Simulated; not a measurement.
# Amorphous silicon before and after relaxation

Amorphous silicon at 2.26 g/cm³. The cell comes from a melt at 2500 K, run with the modified Tersoff potential of Kumagai and co-workers (2007) and cooled to 300 K at 10 K/ps. After that the atoms were relaxed with PBE in the fixed cell. The plots compare the cell that the potential left with the relaxed one, as smoothed shares.

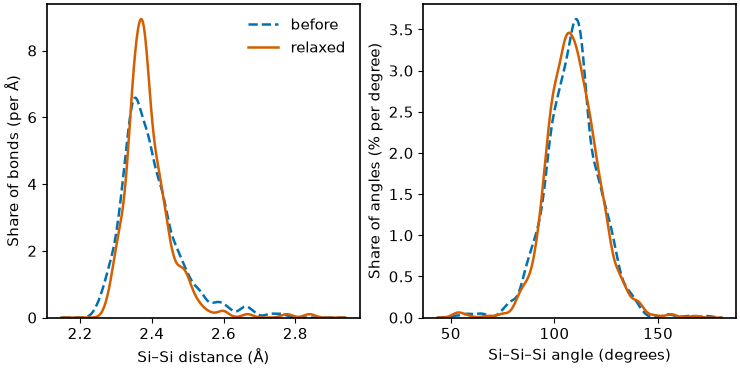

The mean Si–Si bond goes from 2.397 to 2.391 Å, and its spread from 0.083 to 0.069 Å. The Si–Si–Si angles average 108.8° before and 108.9° after, with standard deviations of 13.1° and 12.6°. The relaxation frees 49 meV per atom; the start was a snapshot at 300 K, so about 39 meV of it is heat, and part of the first spread is thermal motion. Eight of the 127 Si atoms end with another number of Si neighbours.

Unless a measurement is named, the values are calculated.

What the underlying runs cost (PBE, Si, 127 atoms, k-mesh 1×1×1, cutoff 420 eV), all on 4 threads of Arm Neoverse V1, shared host:

| run | wall time |
| --- | --- |
| SCF | 30 s |
| relaxation of atoms | 3.3 min |
